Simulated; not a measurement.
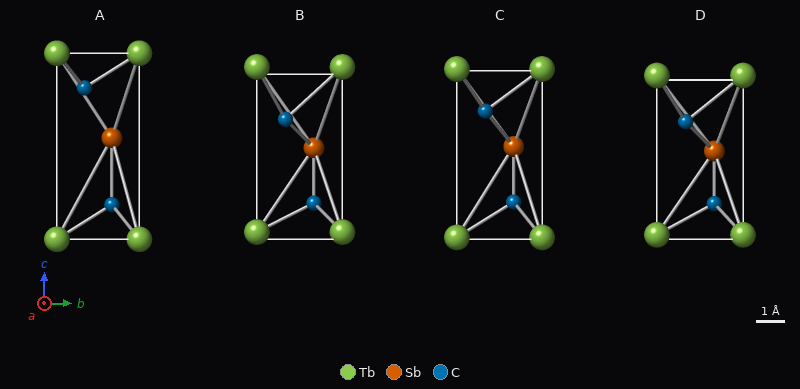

4 geometries from one relaxation of solid TbSbC2 (a generated structure, set up in P3m1) (coarse preliminary run), in shuffled order. The picture is a ball-and-stick view of the cell of the calculation, seen along the a axis.

Method: DFT PBE, scalar-relativistic, plane waves, PAW; 4f electrons in the core of a trivalent norm-conserving potential. Settings: plane-wave cutoff 690 eV; k-point mesh 6 × 6 × 4; occupations gaussian; smearing width 0.1 eV; no spin polarisation; cell and atoms relaxed; force threshold 0.04 eV/Å; at most 70 steps.

Question: Put them in the order of the run, from the start to the converged end.

Answer: A, C, D, B. They are steps 0, 2, 3, 8, at +609 meV per atom, +103 meV per atom, +35.5 meV per atom relative to the last. The largest move relative to the cell is that of a C atom, 0.52 Å along −c. Largest moves by element: C 0.52 Å, Tb 0.27 Å, Sb 0.06 Å. The volume changes by −4.7 %, with a = b 3.480 → 3.607 Å (+3.7 %), c 6.801 → 6.034 Å (−11.3 %). Some distances before and after: Sb–Tb 4.216 → 3.716 Å, C–Tb 2.374 → 2.828 Å, C–Sb 2.442 → 2.019 Å, C–Sb 2.717 → 2.329 Å. Bond angles that change, for instance: Tb–C–Tb 94.3° → 79.3°, Tb–C–Tb 94.3° → 101.1°, Tb–C–Sb 122.2° → 117.0°. The space group stays P3m1 (No. 156). After 7 accepted moves (8 points after the start) the energy has fallen by 609 meV per atom. Largest force component: 2.5 eV/Å at the start, 0.017 eV/Å at the end. The pressure goes from 1.64 to −0.12 GPa. At 1 point the geometry stayed and the basis and grid were re-selected for the new cell (energy shift of less than 0.05 meV per atom at most each time). The run took 72 s on 1 thread of Intel(R) Xeon(R) Processor @ 2.70GHz, with other jobs on the host, peak memory 0.4 GiB.
